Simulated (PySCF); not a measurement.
| atom | x (Å) | y (Å) | z (Å) |
| --- | --- | --- | --- |
| C | -1.2631 | 0.8927 | -0.9776 |
| C | -0.6403 | 0.1446 | -0.0638 |
| C | -1.1151 | -1.2012 | 0.3929 |
| C | 0.6111 | 0.6602 | 0.6062 |
| C | 1.9179 | 0.1733 | 0.0337 |
| O | 0.5529 | 1.4149 | 1.5460 |
| H | -0.8867 | 1.8791 | -1.2628 |
| H | -2.1787 | 0.5454 | -1.4657 |
| H | -1.3484 | -1.1765 | 1.4702 |
| H | -2.0180 | -1.5110 | -0.1515 |
| H | -0.3429 | -1.9755 | 0.2514 |
| H | 1.9288 | -0.9255 | -0.0430 |
| H | 2.0290 | 0.5607 | -0.9921 |
| H | 2.7535 | 0.5187 | 0.6560 |

Geometry: PBE0-D3(BJ)/def2-SVP; a saddle point, not a minimum.

These are results of PBE0/pcSseg-1, SCF density, gas phase, non-relativistic in PySCF, not measurements.

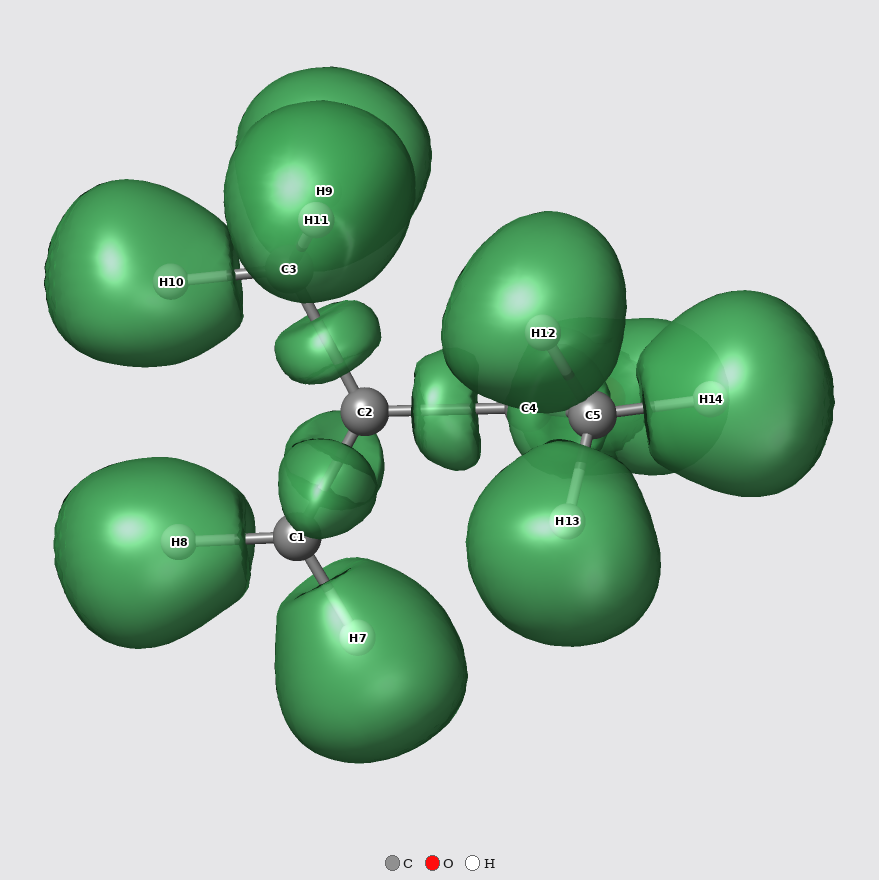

C5H8O (SMILES C=C(C)C(C)=O). Isosurface of the electron localisation function at 0.75 (green), seen at an oblique angle. Core shells and regions of very low density are left out.

Q: Identify the bonds, lone pairs and shells in this picture.

A: The surface consists of four regions between bonded C–C atoms (shared pairs), eight regions around hydrogen nuclei and one region on O in which the atom's valence shell and bonds are merged.

Values along some short contacts:
C–O (1.21 Å): the ELF peaks at about 0.85 between the atoms; a multiple bond. C–C (1.34 Å): the ELF peaks at about 0.90 between the atoms (a short, multiple covalent bond).

Cost: the PBE0/pcSseg-1 NMR shielding run behind this (14 atoms in its input) took 12 s of wall time on one thread of Intel Xeon 6975P-C, with a peak memory of 0.73 GiB. The host was shared with other jobs.
